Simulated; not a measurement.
## Electronic structure of CH$_{5}$InO$_{3}$ in real space

The calculation's input:

```
crystal:
  periodic: [false, false, false]
  atoms:
    - symbol: C
      position_ang: [-0.133560, -1.243900, -2.300293]
    - symbol: In
      position_ang: [1.451840, -1.190385, 0.724190]
    - symbol: O
      position_ang: [-0.650071, -1.160775, 0.522730]
    - symbol: O
      position_ang: [-1.020080, -0.322515, -1.857098]
    - symbol: O
      position_ang: [1.197055, -1.008376, -1.793977]
    - symbol: H
      position_ang: [-1.222054, -1.292797, 1.285285]
    - symbol: H
      position_ang: [-0.355198, -2.272414, -1.962738]
    - symbol: H
      position_ang: [-0.092412, -1.220222, -3.403630]
    - symbol: H
      position_ang: [-1.117203, -0.527989, -0.882210]
    - symbol: H
      position_ang: [1.467746, -0.133231, -2.104524]
basis:
  gaussian: {orbitals: def2-TZVPD}
hamiltonian: {xc: {name: PBE0}}
output: {forces: true, orbitals: {seedname: orbitals}}
```

Command:

```sh
dft run input.yaml --threads 2 --pin off --max-ram 5220MiB --events-out events.jsonl --progress --plain --runs-dir runs
```

Geometry: PBE0-D4/def2-SVP; core potentials replace the inner electrons of In.

Computed with isolated molecule in a Gaussian basis; Kohn-Sham density functional theory, functional PBE0.

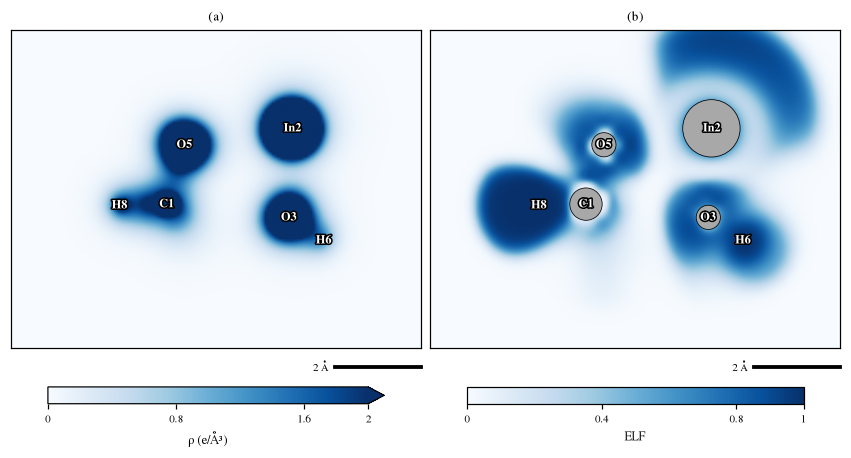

Figure 1. (a) electron density; (b) electron localisation function on the plane of atoms O5, C1 and H8. Grey discs cover the atomic cores in the ELF map.

Q: What does the map show?

A:
- Atoms in the plane: C, In, O and H.
- In–O (2.11 Å): ρ at the midpoint is about 0.57 e/Å³; the ELF peaks at about 0.85 in the valence shell of O, 0.6 Å from its nucleus, and drops to about 0.10 between the two atoms.
- O–H (0.96 Å): ρ is about 3.7 e/Å³ halfway; the ELF climbs to about 1 towards the hydrogen, as it does in any bond to H: an ordinary covalent bond to hydrogen.
- C–O (1.44 Å): ρ at the midpoint is about 1.9 e/Å³, with its minimum of 1.6 e/Å³ about 0.5 Å from C; the ELF peaks at about 0.90 between the atoms; a shared but strongly polarised pair.
- C–H (1.10 Å): the density is about 2.1 e/Å³ at the midpoint; the ELF climbs to about 1 towards the hydrogen; a covalent bond by its length.
- The ELF also peaks beside O3, away from the bonds: lone-pair regions.

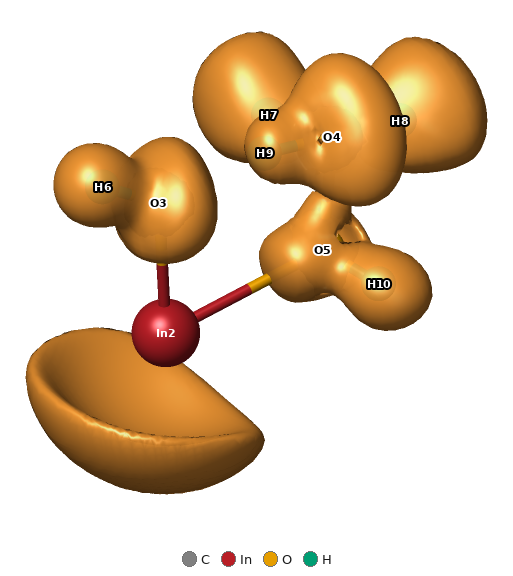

Figure 2. Isosurface of the ELF at 0.75 (orange), seen at a tilt. Only the valence region is drawn (cores and ρ < 0.01 e/Å³ removed).

Q: What do the ELF domains correspond to?

A: At this value the surface marks out two regions around hydrogen nuclei, one lobe on In, pointing away from the bonds (lone pairs) and three joined regions spread over several atoms (H, O), in which their bonds and any lone pairs are merged.


C–O (1.35 Å): the ELF peaks at about 0.90 between the atoms: a shared but strongly polarised pair.

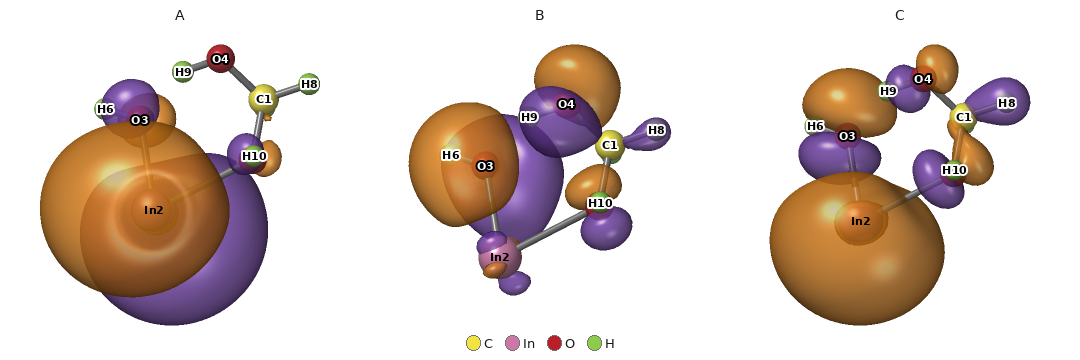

Figure 3. Three frontier orbitals at ±0.06 Å⁻³ᐟ² (orange and purple are the two phases), in no order.

Q: Order the three orbitals by energy and name them.

A: B is the HOMO−1 (−8.09 eV). Its weight (Hirshfeld) is mainly on O3 (about 65 %) and O4 (about 15 %). C is the HOMO (−6.60 eV). Its weight (Hirshfeld) is mainly on In2 (about 65 %) and O3 (about 25 %). A is the LUMO (−1.27 eV). By Hirshfeld shares it lies mainly on In2 (about 90 %).

Q: What is the HOMO–LUMO gap?

A: 5.33 eV between the orbital energies.

Cost: the run behind this (10 atoms in its input) took 9 s on 2 threads of Arm Neoverse V2. The host was shared, and the program was a development build.
